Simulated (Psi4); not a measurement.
**C2H2S (ethenethione): wB97M-V/def2-TZVP**

Aim: the energy change on altering one bond length of C2H2S (ethenethione) at wB97M-V/def2-TZVP, from 2 runs. 

The calculation is run with Psi4 1.11.

1 further run of the same task is left out (set aside as unsound or not needed).

### 1 The system as given

C2H2S: 5 atoms, total charge 0, spin state singlet. SMILES: `C=C=S`. The coordinates come from a PBE0-D4/def2-TZVP relaxation.

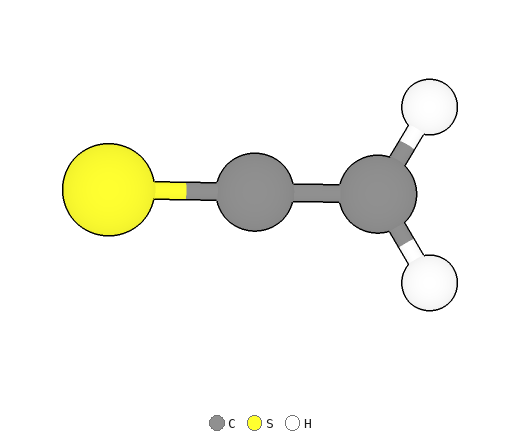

The structure, seen from a chosen angle (carbon grey, sulfur yellow, hydrogen white).

### 2 A single-point energy at wB97M-V/def2-TZVP

File job.dat:

```
memory 2200 mb

molecule molecule1 {
  0 1
  C      0.548210    -0.249340     0.104130
  C     -0.620590     0.282310    -0.117960
  S     -2.011740     0.915010    -0.382210
  H      1.399960     0.016540    -0.510810
  H      0.684170    -0.964520     0.906870
  units angstrom
  symmetry c1
  no_reorient
  no_com
}

set reference rks
set puream true
set e_convergence 1e-09
set d_convergence 1e-08
set scf_type pk
set dft_radial_points 99
set dft_spherical_points 590

result, w = energy('wb97m-v/def2-TZVP', return_wfn=True)
print_variables()
```

Command:

```bash
$ psi4 job.dat job.out -n 1
```

job.out:

```text
[...]
  Running in c1 symmetry.
[...]
  Nuclear repulsion =   79.173432669101587
[...]
  Multiplicity = 1
[...]
  Nalpha       = 15
  Nbeta        = 15
[...]
    Number of basis functions: 111
[...]
   @RKS iter   1:  -475.37665128953159   -4.21822e-01   5.37699e-03 ADIIS/DIIS
[...]
   @RKS iter  12:  -475.53945595683115   -9.89075e-12   3.90299e-09 DIIS
[...]
    Orbital Energies [Eh]
    ---------------------
    Doubly Occupied:
       1A    -89.202103     2A    -10.432957     3A    -10.353857
       4A     -8.132046     5A     -6.040526     6A     -6.039720
       7A     -6.034303     8A     -0.956410     9A     -0.857311
      10A     -0.631851    11A     -0.569587    12A     -0.536304
      13A     -0.469710    14A     -0.413043    15A     -0.317798
[...]
  @RKS Final Energy:  -475.53945595683115
   => Energetics <=
    Nuclear Repulsion Energy =             79.1734326691015866
    One-Electron Energy =                -810.0256099425797629
    Two-Electron Energy =                 283.0672105275170907
    DFT Exchange-Correlation Energy =     -27.8772072511005398
    Empirical Dispersion Energy =           0.0000000000000000
    VV10 Nonlocal Energy =                  0.1227180402304947
    Total Energy =                       -475.5394559568311479
[...]
 Multipole Moments:
 ------------------------------------------------------------------------------------
     Multipole            Electronic (a.u.)      Nuclear  (a.u.)        Total (a.u.)
 ------------------------------------------------------------------------------------
 L = 1.  Multiply by 2.5417464519 to convert [e a0] to [Debye]
 Dipole X            :         58.0711632          -57.7084375            0.3627257
 Dipole Y            :        -26.4132745           26.2482959           -0.1649786
 Dipole Z            :         11.0336617          -10.9647201            0.0689416
 Magnitude           :                                                    0.4044018
[...]
```

Wall time 2 min (1 thread of Intel Xeon Platinum 8259CL at 2.50GHz (Skylake/Cascade Lake), shared host); peak memory 1 GiB.

### 3 The distorted shape, same level

File c2h2s.json:

```json
{
 "schema_name": "qcschema_input",
 "schema_version": 1,
 "molecule": {
  "schema_name": "qcschema_molecule",
  "schema_version": 2,
  "symbols": ["C", "C", "S", "H", "H"],
  "geometry": [0.90750696, 0.20454018, -0.56167763, -1.30120494, 1.20921307, -0.9813669, -3.93009744, 2.40484279, -1.48072703, 2.51708118, 0.70698056, -1.72374581, 1.29289392, -1.82267864, 1.71373593],
  "molecular_charge": 0,
  "molecular_multiplicity": 1,
  "fix_symmetry": "c1",
  "fix_com": true,
  "fix_orientation": true
 },
 "driver": "energy",
 "model": {
  "method": "wb97m-v",
  "basis": "def2-TZVP"
 },
 "keywords": {
  "puream": true,
  "e_convergence": 1e-09,
  "d_convergence": 1e-08,
  "scf_type": "pk",
  "dft_radial_points": 99,
  "dft_spherical_points": 590
 }
}
```

Command:

```bash
$ psi4 --qcschema c2h2s.json -n 1 --memory 2200MB
```

stdout:

```text
[...]
  Running in c1 symmetry.
[...]
  Nuclear repulsion =   77.606866990716384
[...]
  Multiplicity = 1
[...]
  Nalpha       = 15
  Nbeta        = 15
[...]
    Number of basis functions: 111
[...]
   @RKS iter   1:  -475.29391560893202   -5.17579e-01   5.15799e-03 DIIS/ADIIS
[...]
   @RKS iter  13:  -475.45879777864366   -3.86535e-12   3.63441e-09 DIIS
[...]
    Orbital Energies [Eh]
    ---------------------
    Doubly Occupied:
       1A    -89.204221     2A    -10.432407     3A    -10.390157
       4A     -8.134063     5A     -6.042562     6A     -6.041826
       7A     -6.036212     8A     -0.955252     9A     -0.848587
      10A     -0.618103    11A     -0.542340    12A     -0.499462
      13A     -0.470260    14A     -0.399721    15A     -0.318666
[...]
  @RKS Final Energy:  -475.45879777864366
   => Energetics <=
    Nuclear Repulsion Energy =             77.6068669907163837
    One-Electron Energy =                -806.8989307525190497
    Two-Electron Energy =                 281.4843710023221774
    DFT Exchange-Correlation Energy =     -27.7736537392808884
    Empirical Dispersion Energy =           0.0000000000000000
    VV10 Nonlocal Energy =                  0.1225487201177366
    Total Energy =                       -475.4587977786436568
[...]
 Multipole Moments:
 ------------------------------------------------------------------------------------
     Multipole            Electronic (a.u.)      Nuclear  (a.u.)        Total (a.u.)
 ------------------------------------------------------------------------------------
 L = 1.  Multiply by 2.5417464519 to convert [e a0] to [Debye]
 Dipole X            :         61.7818538          -61.4337718            0.3480820
 Dipole Y            :        -46.0116498           45.8443061           -0.1673438
 Dipole Z            :         33.0368057          -32.9599095            0.0768961
 Magnitude           :                                                    0.3937995
[...]
```

The result, in JSON:

```text
{
 "driver": "energy",
 "model": {
  "method": "wb97m-v",
  "basis": "def2-TZVP"
 },
 "success": true,
 "return_result": -475.45879777864366,
 "properties": {
  "calcinfo_nbasis": 111,
  "calcinfo_nmo": 111,
  "calcinfo_nalpha": 15,
  "calcinfo_nbeta": 15,
  "calcinfo_natom": 5,
  "nuclear_repulsion_energy": 77.60686699071638,
  "return_energy": -475.45879777864366,
  "scf_one_electron_energy": -806.898930752519,
  "scf_two_electron_energy": 281.4843710023222,
  "scf_vv10_energy": 0.12254872011773663,
  "scf_xc_energy": -27.77365373928089,
  "scf_dipole_moment": [0.3480819700526041, -0.1673437767665078, 0.07689613384226845],
  "scf_total_energy": -475.45879777864366,
  "scf_iterations": 13
 }
}
```

Wall time 2.1 min (1 thread of Intel Xeon Platinum 8259CL at 2.50GHz (Skylake/Cascade Lake), shared host); peak memory 1.1 GiB.

### 4 Results

Level: wB97M-V/def2-TZVP.

```
                                                         quantity          value
                                        first shape: total energy  -475.53946 Eh
                                       first shape: dipole moment         1.03 D
                                         first shape: HOMO energy       -8.65 eV
                                         first shape: LUMO energy        0.05 eV
                                       first shape: HOMO–LUMO gap        8.70 eV
                                    distorted shape: total energy  -475.45880 Eh
                                   distorted shape: dipole moment         1.00 D
                                     distorted shape: HOMO energy       -8.67 eV
                                     distorted shape: LUMO energy       -0.80 eV
                                   distorted shape: HOMO–LUMO gap        7.87 eV
energy change with the C1–H5 bond stretched from 1.084 to 1.625 Å       2.195 eV
```

In words: With the C1–H5 bond stretched from 1.084 to 1.625 Å the energy rises by 2.19 eV (51 kcal/mol). The first shape isn't relaxed at this level, so the change isn't measured from a minimum.
